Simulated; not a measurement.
# Run report: C$_{3}$H$_{11}$Al, molecular dynamics (part 1 of 3)

System: C$_{3}$H$_{11}$Al.
Method: RKS BLYP-D4/6-31G*.

It belongs to a series of runs on one base structure; here: dynamics from the highest image of the converged band. Figures and captions count atoms from 1; the log counts them from 0 in places.

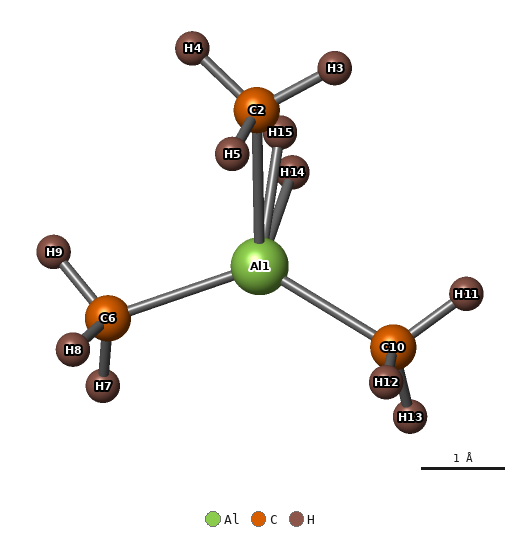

**Figure 1.** The input geometry (ball-and-stick view, seen at a tilt; atoms are numbered from 1 in the order of the input). Sticks mark near contacts. Bond lengths as drawn: Al–C 1.97 to 2.19 Å, Al–H 1.69 to 1.78 Å and C–H 1.10 to 1.11 Å.

Input:
```yaml
crystal:
  periodic: [false, false, false]
  atoms:
    - { symbol: Al, position_ang: [-0.017722, -0.442141, -0.091393] }
    - { symbol: C, position_ang: [-0.066096, -0.017412, 2.053712] }
    - { symbol: H, position_ang: [-0.992987, -0.202892, 2.620671] }
    - { symbol: H, position_ang: [0.804161, -0.222606, 2.698865] }
    - { symbol: H, position_ang: [-0.040582, 1.069461, 1.837934] }
    - { symbol: C, position_ang: [1.77394, -0.017811, -0.793413] }
    - { symbol: H, position_ang: [1.932973, -0.426617, -1.806594] }
    - { symbol: H, position_ang: [1.932153, 1.0741, -0.85935] }
    - { symbol: H, position_ang: [2.570098, -0.425026, -0.146127] }
    - { symbol: C, position_ang: [-1.799482, -0.082969, -0.852376] }
    - { symbol: H, position_ang: [-2.601577, -0.510976, -0.226223] }
    - { symbol: H, position_ang: [-1.991146, 1.00256, -0.933255] }
    - { symbol: H, position_ang: [-1.91292, -0.505101, -1.866221] }
    - { symbol: H, position_ang: [0.004668, -2.090022, 0.582081] }
    - { symbol: H, position_ang: [-0.023679, -1.346348, 1.33589] }
basis:
  gaussian: { orbitals: "6-31G*" }
hamiltonian:
  xc: blyp
  dispersion: d4
md:
  timestep: 0.5
  n_steps: 200
  ensemble: nve
  temperature: 300.0
  initial_velocities: maxwell_boltzmann
  seed: 2113
```

Run on 2 threads of Arm Neoverse N1, 24 GiB of memory available, shared host.

Command:
```bash
dft run input.yaml --threads 2 --pin off --max-ram 3072MiB --backend cpu --events-out ev --progress --plain --runs-dir out
```

The program's output:
```
Engine: dft, aarch64-unknown-linux-gnu
Functional definition: BLYP
  parameter beta = 0.0042
  parameter a = 0.04918
  parameter b = 0.132
  parameter c = 0.2533
  parameter d = 0.349
  exchange = b88_x(beta = beta)
  correlation = lyp_c(a = a, b = b, c = c, d = d)
1205 factors; their error is unknown
mean field evaluation 1: about -9863.6471 eV, gradient 9.0e1 eV
mean field evaluation 2: about -9834.6826 eV, gradient 1.3e2 eV
mean field evaluation 4: about -9882.8035 eV, gradient 8.6e0 eV
mean field evaluation 8: about -9883.0413 eV, gradient 2.0e-1 eV
mean field evaluation 16: about -9882.9811 eV, gradient 3.7e-4 eV
mean field -9882.98106369 eV, -363.1928551653 hartree, gradient 6.1e-5 eV, S^2 0.000000; 0 other end points of the search recorded, 0 dependent functions left out
the calculation of the forces begins
reference -9882.98141681 eV, -363.1928681424 hartree; 21, 21 occupied and 65, 65 virtual orbitals, 1205 factors
md step     0: t =     0.00 fs  T =   300.0 K  F+E_penalty+E_count = -9883.51934865 eV  E_kin = 0.504114 eV  conserved = -9883.01523465 eV  (27 SCF iters)
these checks for a lower state are left out or cut short: starts, cluster_reference, orbital_swaps, neighbouring_geometries, increment
1205 factors; their error is unknown
mean field -9882.96576733 eV, -363.1922930346 hartree, gradient 7.4e-6 eV, S^2 0.000000; 0 other end points of the search recorded, 0 dependent functions left out
the calculation of the forces begins
reference -9882.96611996 eV, -363.1923059937 hartree; 21, 21 occupied and 65, 65 virtual orbitals, 1205 factors
md step     1: t =     0.50 fs  T =   291.3 K  F+E_penalty+E_count = -9883.50457735 eV  E_kin = 0.489539 eV  conserved = -9883.01503795 eV  (29 SCF iters, 3 dispersion substeps)
[... from here on the SCF iterations and repeated set-up lines of each step are left out, up to the last step ...]
md step     2: t =     1.00 fs  T =   267.9 K  F+E_penalty+E_count = -9883.46449733 eV  E_kin = 0.450172 eV  conserved = -9883.01432487 eV  (29 SCF iters, 3 dispersion substeps)
md step     3: t =     1.50 fs  T =   236.4 K  F+E_penalty+E_count = -9883.41049972 eV  E_kin = 0.397208 eV  conserved = -9883.01329156 eV  (29 SCF iters, 3 dispersion substeps)
md step     4: t =     2.00 fs  T =   206.2 K  F+E_penalty+E_count = -9883.35877779 eV  E_kin = 0.346473 eV  conserved = -9883.01230518 eV  (29 SCF iters, 3 dispersion substeps)
md step     5: t =     2.50 fs  T =   186.2 K  F+E_penalty+E_count = -9883.32465965 eV  E_kin = 0.312907 eV  conserved = -9883.01175292 eV  (29 SCF iters, 3 dispersion substeps)
md step     6: t =     3.00 fs  T =   181.4 K  F+E_penalty+E_count = -9883.31673939 eV  E_kin = 0.304904 eV  conserved = -9883.01183562 eV  (29 SCF iters, 3 dispersion substeps)
md step     7: t =     3.50 fs  T =   191.3 K  F+E_penalty+E_count = -9883.33383992 eV  E_kin = 0.321386 eV  conserved = -9883.01245424 eV  (29 SCF iters, 3 dispersion substeps)
md step     8: t =     4.00 fs  T =   210.2 K  F+E_penalty+E_count = -9883.36646639 eV  E_kin = 0.353185 eV  conserved = -9883.01328119 eV  (29 SCF iters, 3 dispersion substeps)
md step     9: t =     4.50 fs  T =   230.8 K  F+E_penalty+E_count = -9883.40173583 eV  E_kin = 0.387782 eV  conserved = -9883.01395381 eV  (29 SCF iters, 3 dispersion substeps)
md step    10: t =     5.00 fs  T =   246.8 K  F+E_penalty+E_count = -9883.42895120 eV  E_kin = 0.414707 eV  conserved = -9883.01424398 eV  (29 SCF iters, 3 dispersion substeps)
md step    11: t =     5.50 fs  T =   255.4 K  F+E_penalty+E_count = -9883.44326212 eV  E_kin = 0.429150 eV  conserved = -9883.01411237 eV  (29 SCF iters, 3 dispersion substeps)
md step    12: t =     6.00 fs  T =   257.6 K  F+E_penalty+E_count = -9883.44647748 eV  E_kin = 0.432809 eV  conserved = -9883.01366820 eV  (29 SCF iters, 3 dispersion substeps)
md step    13: t =     6.50 fs  T =   257.3 K  F+E_penalty+E_count = -9883.44553444 eV  E_kin = 0.432435 eV  conserved = -9883.01309905 eV  (28 SCF iters, 3 dispersion substeps)
md step    14: t =     7.00 fs  T =   260.1 K  F+E_penalty+E_count = -9883.44965566 eV  E_kin = 0.437041 eV  conserved = -9883.01261515 eV  (28 SCF iters, 3 dispersion substeps)
md step    15: t =     7.50 fs  T =   270.6 K  F+E_penalty+E_count = -9883.46709274 eV  E_kin = 0.454684 eV  conserved = -9883.01240920 eV  (29 SCF iters, 3 dispersion substeps)
md step    16: t =     8.00 fs  T =   291.3 K  F+E_penalty+E_count = -9883.50214518 eV  E_kin = 0.489532 eV  conserved = -9883.01261281 eV  (29 SCF iters, 3 dispersion substeps)
md step    17: t =     8.50 fs  T =   321.3 K  F+E_penalty+E_count = -9883.55317987 eV  E_kin = 0.539946 eV  conserved = -9883.01323407 eV  (29 SCF iters, 3 dispersion substeps)
md step    18: t =     9.00 fs  T =   356.2 K  F+E_penalty+E_count = -9883.61258334 eV  E_kin = 0.598489 eV  conserved = -9883.01409403 eV  (27 SCF iters, 3 dispersion substeps)
md step    19: t =     9.50 fs  T =   389.6 K  F+E_penalty+E_count = -9883.66949677 eV  E_kin = 0.654669 eV  conserved = -9883.01482805 eV  (28 SCF iters, 3 dispersion substeps)
md step    20: t =    10.00 fs  T =   416.6 K  F+E_penalty+E_count = -9883.71514128 eV  E_kin = 0.700097 eV  conserved = -9883.01504431 eV  (29 SCF iters, 3 dispersion substeps)
md step    21: t =    10.50 fs  T =   436.6 K  F+E_penalty+E_count = -9883.74824674 eV  E_kin = 0.733601 eV  conserved = -9883.01464528 eV  (28 SCF iters, 3 dispersion substeps)
md step    22: t =    11.00 fs  T =   453.5 K  F+E_penalty+E_count = -9883.77604671 eV  E_kin = 0.762012 eV  conserved = -9883.01403490 eV  (28 SCF iters, 3 dispersion substeps)
md step    23: t =    11.50 fs  T =   472.8 K  F+E_penalty+E_count = -9883.80830196 eV  E_kin = 0.794491 eV  conserved = -9883.01381112 eV  (28 SCF iters, 3 dispersion substeps)
md step    24: t =    12.00 fs  T =   496.8 K  F+E_penalty+E_count = -9883.84890964 eV  E_kin = 0.834789 eV  conserved = -9883.01412057 eV  (28 SCF iters, 3 dispersion substeps)
md step    25: t =    12.50 fs  T =   523.3 K  F+E_penalty+E_count = -9883.89382499 eV  E_kin = 0.879308 eV  conserved = -9883.01451696 eV  (28 SCF iters, 3 dispersion substeps)
md step    26: t =    13.00 fs  T =   549.0 K  F+E_penalty+E_count = -9883.93712197 eV  E_kin = 0.922564 eV  conserved = -9883.01455821 eV  (28 SCF iters, 3 dispersion substeps)
md step    27: t =    13.50 fs  T =   573.0 K  F+E_penalty+E_count = -9883.97721320 eV  E_kin = 0.962910 eV  conserved = -9883.01430306 eV  (28 SCF iters, 3 dispersion substeps)
md step    28: t =    14.00 fs  T =   596.4 K  F+E_penalty+E_count = -9884.01635477 eV  E_kin = 1.002217 eV  conserved = -9883.01413754 eV  (28 SCF iters, 3 dispersion substeps)
md step    29: t =    14.50 fs  T =   619.6 K  F+E_penalty+E_count = -9884.05550904 eV  E_kin = 1.041201 eV  conserved = -9883.01430779 eV  (28 SCF iters, 3 dispersion substeps)
md step    30: t =    15.00 fs  T =   640.5 K  F+E_penalty+E_count = -9884.09095903 eV  E_kin = 1.076246 eV  conserved = -9883.01471302 eV  (28 SCF iters, 3 dispersion substeps)
md step    31: t =    15.50 fs  T =   655.0 K  F+E_penalty+E_count = -9884.11576452 eV  E_kin = 1.100715 eV  conserved = -9883.01504917 eV  (28 SCF iters, 3 dispersion substeps)
md step    32: t =    16.00 fs  T =   660.1 K  F+E_penalty+E_count = -9884.12422154 eV  E_kin = 1.109167 eV  conserved = -9883.01505469 eV  (29 SCF iters, 3 dispersion substeps)
md step    33: t =    16.50 fs  T =   655.3 K  F+E_penalty+E_count = -9884.11580445 eV  E_kin = 1.101156 eV  conserved = -9883.01464817 eV  (29 SCF iters, 3 dispersion substeps)
md step    34: t =    17.00 fs  T =   644.2 K  F+E_penalty+E_count = -9884.09647476 eV  E_kin = 1.082550 eV  conserved = -9883.01392436 eV  (29 SCF iters, 3 dispersion substeps)
md step    35: t =    17.50 fs  T =   633.3 K  F+E_penalty+E_count = -9884.07728465 eV  E_kin = 1.064203 eV  conserved = -9883.01308163 eV  (29 SCF iters, 3 dispersion substeps)
md step    36: t =    18.00 fs  T =   630.2 K  F+E_penalty+E_count = -9884.07128612 eV  E_kin = 1.058933 eV  conserved = -9883.01235312 eV  (29 SCF iters, 3 dispersion substeps)
md step    37: t =    18.50 fs  T =   641.5 K  F+E_penalty+E_count = -9884.08983857 eV  E_kin = 1.077883 eV  conserved = -9883.01195573 eV  (29 SCF iters, 3 dispersion substeps)
md step    38: t =    19.00 fs  T =   670.7 K  F+E_penalty+E_count = -9884.13916071 eV  E_kin = 1.127109 eV  conserved = -9883.01205186 eV  (27 SCF iters, 3 dispersion substeps)
md step    39: t =    19.50 fs  T =   717.1 K  F+E_penalty+E_count = -9884.21779141 eV  E_kin = 1.205080 eV  conserved = -9883.01271093 eV  (29 SCF iters, 3 dispersion substeps)
md step    40: t =    20.00 fs  T =   774.7 K  F+E_penalty+E_count = -9884.31558176 eV  E_kin = 1.301710 eV  conserved = -9883.01387173 eV  (29 SCF iters, 3 dispersion substeps)
md step    41: t =    20.50 fs  T =   832.8 K  F+E_penalty+E_count = -9884.41480567 eV  E_kin = 1.399497 eV  conserved = -9883.01530850 eV  (29 SCF iters, 3 dispersion substeps)
md step    42: t =    21.00 fs  T =   879.1 K  F+E_penalty+E_count = -9884.49386051 eV  E_kin = 1.477243 eV  conserved = -9883.01661749 eV  (28 SCF iters, 3 dispersion substeps)
md step    43: t =    21.50 fs  T =   902.4 K  F+E_penalty+E_count = -9884.53362495 eV  E_kin = 1.516348 eV  conserved = -9883.01727674 eV  (28 SCF iters, 3 dispersion substeps)
md step    44: t =    22.00 fs  T =   897.7 K  F+E_penalty+E_count = -9884.52533100 eV  E_kin = 1.508466 eV  conserved = -9883.01686493 eV  (28 SCF iters, 3 dispersion substeps)
md step    45: t =    22.50 fs  T =   869.5 K  F+E_penalty+E_count = -9884.47651724 eV  E_kin = 1.461100 eV  conserved = -9883.01541724 eV  (28 SCF iters, 3 dispersion substeps)
md step    46: t =    23.00 fs  T =   831.0 K  F+E_penalty+E_count = -9884.40998956 eV  E_kin = 1.396380 eV  conserved = -9883.01360958 eV  (28 SCF iters, 3 dispersion substeps)
md step    47: t =    23.50 fs  T =   798.2 K  F+E_penalty+E_count = -9884.35360916 eV  E_kin = 1.341234 eV  conserved = -9883.01237467 eV  (28 SCF iters, 3 dispersion substeps)
md step    48: t =    24.00 fs  T =   782.2 K  F+E_penalty+E_count = -9884.32662339 eV  E_kin = 1.314442 eV  conserved = -9883.01218166 eV  (28 SCF iters, 3 dispersion substeps)
md step    49: t =    24.50 fs  T =   785.3 K  F+E_penalty+E_count = -9884.33249864 eV  E_kin = 1.319686 eV  conserved = -9883.01281263 eV  (28 SCF iters, 3 dispersion substeps)
md step    50: t =    25.00 fs  T =   802.1 K  F+E_penalty+E_count = -9884.36157942 eV  E_kin = 1.347792 eV  conserved = -9883.01378780 eV  (28 SCF iters, 3 dispersion substeps)
md step    51: t =    25.50 fs  T =   823.2 K  F+E_penalty+E_count = -9884.39808400 eV  E_kin = 1.383334 eV  conserved = -9883.01475016 eV  (28 SCF iters, 3 dispersion substeps)
md step    52: t =    26.00 fs  T =   839.4 K  F+E_penalty+E_count = -9884.42592105 eV  E_kin = 1.410444 eV  conserved = -9883.01547700 eV  (28 SCF iters, 3 dispersion substeps)
md step    53: t =    26.50 fs  T =   843.1 K  F+E_penalty+E_count = -9884.43258536 eV  E_kin = 1.416783 eV  conserved = -9883.01580209 eV  (29 SCF iters, 3 dispersion substeps)
md step    54: t =    27.00 fs  T =   831.0 K  F+E_penalty+E_count = -9884.41195920 eV  E_kin = 1.396319 eV  conserved = -9883.01563982 eV  (29 SCF iters, 3 dispersion substeps)
md step    55: t =    27.50 fs  T =   803.8 K  F+E_penalty+E_count = -9884.36572216 eV  E_kin = 1.350689 eV  conserved = -9883.01503279 eV  (29 SCF iters, 3 dispersion substeps)
md step    56: t =    28.00 fs  T =   766.8 K  F+E_penalty+E_count = -9884.30273861 eV  E_kin = 1.288599 eV  conserved = -9883.01413970 eV  (29 SCF iters, 3 dispersion substeps)
md step    57: t =    28.50 fs  T =   728.1 K  F+E_penalty+E_count = -9884.23661628 eV  E_kin = 1.223442 eV  conserved = -9883.01317390 eV  (28 SCF iters, 3 dispersion substeps)
md step    58: t =    29.00 fs  T =   696.3 K  F+E_penalty+E_count = -9884.18233324 eV  E_kin = 1.169986 eV  conserved = -9883.01234686 eV  (29 SCF iters, 3 dispersion substeps)
md step    59: t =    29.50 fs  T =   679.0 K  F+E_penalty+E_count = -9884.15283265 eV  E_kin = 1.140997 eV  conserved = -9883.01183575 eV  (29 SCF iters, 3 dispersion substeps)
md step    60: t =    30.00 fs  T =   681.0 K  F+E_penalty+E_count = -9884.15614713 eV  E_kin = 1.144379 eV  conserved = -9883.01176811 eV  (29 SCF iters, 3 dispersion substeps)
md step    61: t =    30.50 fs  T =   702.9 K  F+E_penalty+E_count = -9884.19334904 eV  E_kin = 1.181139 eV  conserved = -9883.01221017 eV  (29 SCF iters, 3 dispersion substeps)
md step    62: t =    31.00 fs  T =   740.6 K  F+E_penalty+E_count = -9884.25756830 eV  E_kin = 1.244425 eV  conserved = -9883.01314368 eV  (29 SCF iters, 3 dispersion substeps)
md step    63: t =    31.50 fs  T =   785.5 K  F+E_penalty+E_count = -9884.33443844 eV  E_kin = 1.320007 eV  conserved = -9883.01443180 eV  (29 SCF iters, 3 dispersion substeps)
md step    64: t =    32.00 fs  T =   826.4 K  F+E_penalty+E_count = -9884.40447320 eV  E_kin = 1.388691 eV  conserved = -9883.01578198 eV  (29 SCF iters, 3 dispersion substeps)
md step    65: t =    32.50 fs  T =   851.7 K  F+E_penalty+E_count = -9884.44784919 eV  E_kin = 1.431107 eV  conserved = -9883.01674192 eV  (29 SCF iters, 3 dispersion substeps)
md step    66: t =    33.00 fs  T =   853.7 K  F+E_penalty+E_count = -9884.45141686 eV  E_kin = 1.434596 eV  conserved = -9883.01682105 eV  (29 SCF iters, 3 dispersion substeps)
md step    67: t =    33.50 fs  T =   833.2 K  F+E_penalty+E_count = -9884.41586180 eV  E_kin = 1.400064 eV  conserved = -9883.01579828 eV  (29 SCF iters, 3 dispersion substeps)
md step    68: t =    34.00 fs  T =   800.0 K  F+E_penalty+E_count = -9884.35840034 eV  E_kin = 1.344345 eV  conserved = -9883.01405583 eV  (29 SCF iters, 3 dispersion substeps)
md step    69: t =    34.50 fs  T =   770.1 K  F+E_penalty+E_count = -9884.30652602 eV  E_kin = 1.294028 eV  conserved = -9883.01249821 eV  (29 SCF iters, 3 dispersion substeps)
md step    70: t =    35.00 fs  T =   757.3 K  F+E_penalty+E_count = -9884.28450423 eV  E_kin = 1.272614 eV  conserved = -9883.01189032 eV  (29 SCF iters, 3 dispersion substeps)
md step    71: t =    35.50 fs  T =   767.5 K  F+E_penalty+E_count = -9884.30202017 eV  E_kin = 1.289720 eV  conserved = -9883.01229984 eV  (29 SCF iters, 3 dispersion substeps)
md step    72: t =    36.00 fs  T =   797.1 K  F+E_penalty+E_count = -9884.35277368 eV  E_kin = 1.339491 eV  conserved = -9883.01328267 eV  (29 SCF iters, 3 dispersion substeps)
md step    73: t =    36.50 fs  T =   837.0 K  F+E_penalty+E_count = -9884.42081113 eV  E_kin = 1.406423 eV  conserved = -9883.01438821 eV  (28 SCF iters, 3 dispersion substeps)
md step    74: t =    37.00 fs  T =   876.2 K  F+E_penalty+E_count = -9884.48763503 eV  E_kin = 1.472299 eV  conserved = -9883.01533562 eV  (28 SCF iters, 3 dispersion substeps)
md step    75: t =    37.50 fs  T =   905.2 K  F+E_penalty+E_count = -9884.53706795 eV  E_kin = 1.521131 eV  conserved = -9883.01593733 eV  (29 SCF iters, 3 dispersion substeps)
md step    76: t =    38.00 fs  T =   917.9 K  F+E_penalty+E_count = -9884.55850537 eV  E_kin = 1.542436 eV  conserved = -9883.01606983 eV  (29 SCF iters, 3 dispersion substeps)
md step    77: t =    38.50 fs  T =   912.4 K  F+E_penalty+E_count = -9884.54892627 eV  E_kin = 1.533207 eV  conserved = -9883.01571936 eV  (29 SCF iters, 3 dispersion substeps)
md step    78: t =    39.00 fs  T =   891.5 K  F+E_penalty+E_count = -9884.51313072 eV  E_kin = 1.498138 eV  conserved = -9883.01499265 eV  (29 SCF iters, 3 dispersion substeps)
md step    79: t =    39.50 fs  T =   861.7 K  F+E_penalty+E_count = -9884.46209464 eV  E_kin = 1.448024 eV  conserved = -9883.01407038 eV  (29 SCF iters, 3 dispersion substeps)
md step    80: t =    40.00 fs  T =   831.3 K  F+E_penalty+E_count = -9884.41011748 eV  E_kin = 1.396966 eV  conserved = -9883.01315136 eV  (29 SCF iters, 3 dispersion substeps)
md step    81: t =    40.50 fs  T =   808.9 K  F+E_penalty+E_count = -9884.37161865 eV  E_kin = 1.359198 eV  conserved = -9883.01242034 eV  (29 SCF iters, 3 dispersion substeps)
md step    82: t =    41.00 fs  T =   801.1 K  F+E_penalty+E_count = -9884.35812522 eV  E_kin = 1.346088 eV  conserved = -9883.01203759 eV  (29 SCF iters, 3 dispersion substeps)
md step    83: t =    41.50 fs  T =   811.5 K  F+E_penalty+E_count = -9884.37568870 eV  E_kin = 1.363565 eV  conserved = -9883.01212397 eV  (29 SCF iters, 3 dispersion substeps)
md step    84: t =    42.00 fs  T =   839.2 K  F+E_penalty+E_count = -9884.42298939 eV  E_kin = 1.410256 eV  conserved = -9883.01273311 eV  (29 SCF iters, 3 dispersion substeps)
md step    85: t =    42.50 fs  T =   878.8 K  F+E_penalty+E_count = -9884.49060531 eV  E_kin = 1.476799 eV  conserved = -9883.01380589 eV  (29 SCF iters, 3 dispersion substeps)
```

The BLYP-D4/6-31G* dynamics run behind this (15 atoms in its input) took 9.8 min on 2 threads of Arm Neoverse N1. The machine was shared with other jobs. The program was a development build.
